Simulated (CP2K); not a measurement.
# The N K edge of cyanamide in the gas phase

Cyanamide (CH₂N₂) as a free molecule: its N 1s excitations, computed by linear-response time-dependent DFT in CP2K (PBE with 45 % exact exchange, aug-cc-pVTZ basis) at a relaxed geometry; the core level is corrected by the GW2X method. Each line is drawn as a Gaussian of 0.4 eV full width. Dashed lines mark the ionisation thresholds.

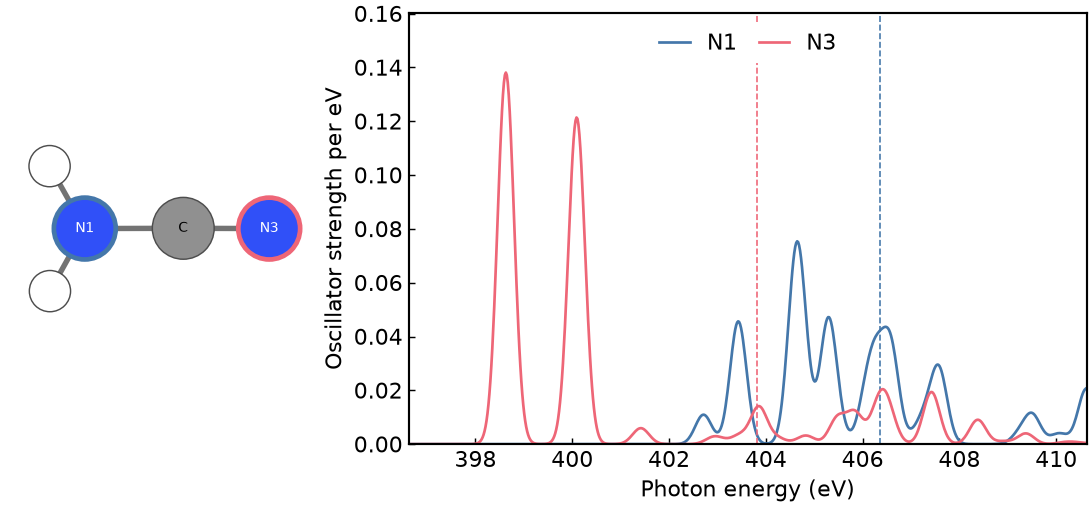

The first maxima lie at 398.6 eV for N3 (bonded to C) and 402.7 eV, a weak one, for N1 (bonded to C and two H). The level of N1 is the deepest: its ionisation energy, 406.4 eV, exceeds that of N3 by 2.5 eV. N 1s lines computed in this way usually lie within about 1 eV of measured ones; vibrations are left out. Past the threshold the finite basis replaces the continuum by separate lines, which shouldn't be read one by one.

Run time: 24 s on 2 threads of Arm Neoverse V2, shared host (CP2K, core-level spectrum, PBEh(45%), all-electron, CH2N2, 5 atoms, basis aug-cc-pVTZ).
